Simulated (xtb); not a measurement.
**GFN1-xTB run of CH3AlClF (SMILES [CH3][Al]([F])[Cl])**

Aim: a structure relaxation of CH3AlClF. 

Program for the calculation: xtb 6.7.1.

5 further runs of the same task are left out: 5 set aside as unsound or not needed.

**1. The structure to begin with**

CH3AlClF: 7 atoms, total charge 0, spin state singlet. As SMILES, `[CH3][Al]([F])[Cl]`. All atoms were displaced at random from a relaxed shape. The run starts from this shape.

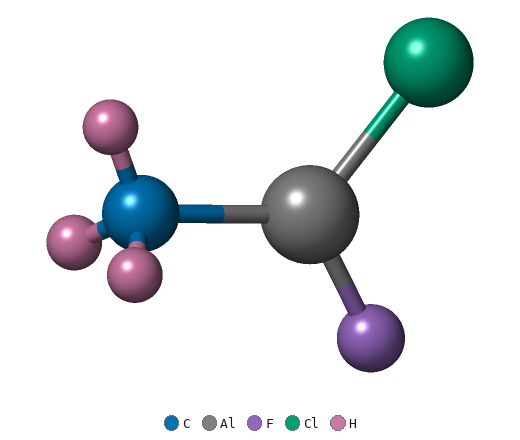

The structure, seen from a chosen angle (carbon blue, aluminium grey, fluorine purple, chlorine teal, hydrogen pink).

**2. A geometry optimisation at GFN1-xTB**

File .CHRG:

```
0
```

File .UHF:

```
0
```

File struc.xyz:

```xyz
7

C     -0.14086     0.97791    -0.18288
Al     0.14399    -0.97372     0.25931
F      1.32866    -1.48265     1.22396
Cl    -0.96134    -2.55663    -0.53063
H     -0.94719     1.19113    -0.82853
H     -0.32290     1.50497     0.71887
H      0.67374     1.39358    -0.55881
```

Started as:

```sh
$ xtb struc.xyz -o normal --gfn 1 --parallel 1 > run.log
```

The program printed:

```text
* xtb version 6.7.1
[...]
          :  # basis functions                  34          :
[...]
          :  # electrons                        24          :
[...]
          :  Hamiltonian                  GFN1-xTB          :
[...]
          :  net charge                          0          :
          :  unpaired electrons                  0          :
[...]
   *** convergence criteria satisfied after 10 iterations ***
[...]
   *** GEOMETRY OPTIMIZATION CONVERGED AFTER 7 ITERATIONS ***
[...]
   *** convergence criteria satisfied after 3 iterations ***
[...]
         ::                     SUMMARY                     ::
         :::::::::::::::::::::::::::::::::::::::::::::::::::::
         :: total energy             -14.552880196009 Eh    ::
         :: gradient norm              0.000264669262 Eh/a0 ::
         :: HOMO-LUMO gap              5.145614707325 eV    ::
         ::.................................................::
         :: SCC energy               -14.626089088486 Eh    ::
         :: -> electrostatic           0.030643512361 Eh    ::
         :: repulsion energy           0.075004585769 Eh    ::
         :: dispersion energy         -0.001795693292 Eh    ::
         :: halogen bond corr.         0.000000000000 Eh    ::
         :: add. restraining           0.000000000000 Eh    ::
         :: total charge              -0.000000000000 e     ::
         :::::::::::::::::::::::::::::::::::::::::::::::::::::
[...]
        12        2.0000           -0.4575321             -12.4501 (HOMO)
        13                         -0.2684342              -7.3045 (LUMO)
[...]
     #   Z sym  total        # sym  WBO       # sym  WBO       # sym  WBO
 ---------------------------------------------------------------------------
     1   6 C    3.976 --     2 Al   0.993     5 H    0.943     7 H    0.935
                             6 H    0.935     4 Cl   0.114
     2  13 Al   3.448 --     4 Cl   1.264     3 F    1.038     1 C    0.993
     3   9 F    1.137 --     2 Al   1.038
     4  17 Cl   1.421 --     2 Al   1.264     1 C    0.114
     5   1 H    0.997 --     1 C    0.943
     6   1 H    0.994 --     1 C    0.935
     7   1 H    0.994 --     1 C    0.935
 ---------------------------------------------------------------------------
[...]
          | TOTAL ENERGY              -14.552880196009 Eh   |
          | GRADIENT NORM               0.000264669262 Eh/α |
          | HOMO-LUMO GAP               5.145614707325 eV   |
           -------------------------------------------------
[...]
```

Standard error:

```text
normal termination of xtb
```

It took 0.15 s on 1 thread of Intel Xeon at 2.70GHz, shared host.

Step by step:

```tsv
step	energy from the first frame kept (eV)
0	0.0000
1	-0.3092
2	-0.3378
3	-0.3413
4	-0.3424
5	-0.3428
6	-0.3429
```

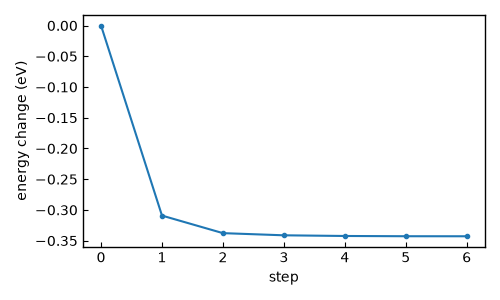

Energy along the run.

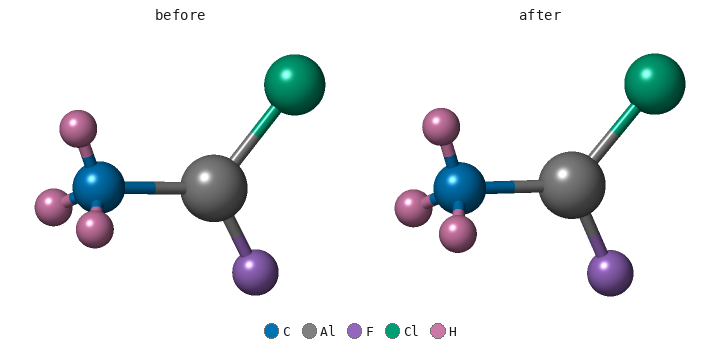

Before and after, at one scale.

After the run. Bond lengths: C1–Al2 1.944 Å, Al2–F3 1.654 Å, Al2–Cl4 2.081 Å, C1–H5 1.092 Å, C1–H6 1.093 Å, C1–H7 1.093 Å. Angles: C1–Al2–F3 118.2°, C1–Al2–Cl4 129.2°, F3–Al2–Cl4 112.6°, Al2–C1–H5 111.4°, Al2–C1–H6 110.2°, Al2–C1–H7 110.3°, H5–C1–H6 108.5°, H5–C1–H7 108.5°, H6–C1–H7 107.9°.

**3. Summary of results**

Level: GFN1-xTB.

| quantity | value |
| --- | --- |
| total energy at the end | -14.55288 Eh |
| dipole moment | 4.05 D |
| HOMO energy | -12.45 eV |
| LUMO energy | -7.30 eV |
| HOMO–LUMO gap | 5.15 eV |
| dispersion energy | -4.71 kJ/mol |

At the final geometry: Bond lengths: C1–Al2 1.944 Å, Al2–F3 1.654 Å, Al2–Cl4 2.081 Å, C1–H5 1.092 Å, C1–H6 1.093 Å, C1–H7 1.093 Å. Angles: C1–Al2–F3 118.2°, C1–Al2–Cl4 129.2°, F3–Al2–Cl4 112.6°, Al2–C1–H5 111.4°, Al2–C1–H6 110.2°, Al2–C1–H7 110.3°, H5–C1–H6 108.5°, H5–C1–H7 108.5°, H6–C1–H7 107.9°. The optimisation took 7 steps and changed the energy by -0.343 eV. Mulliken charges run from -0.36 on F3 to +0.48 on Al2.
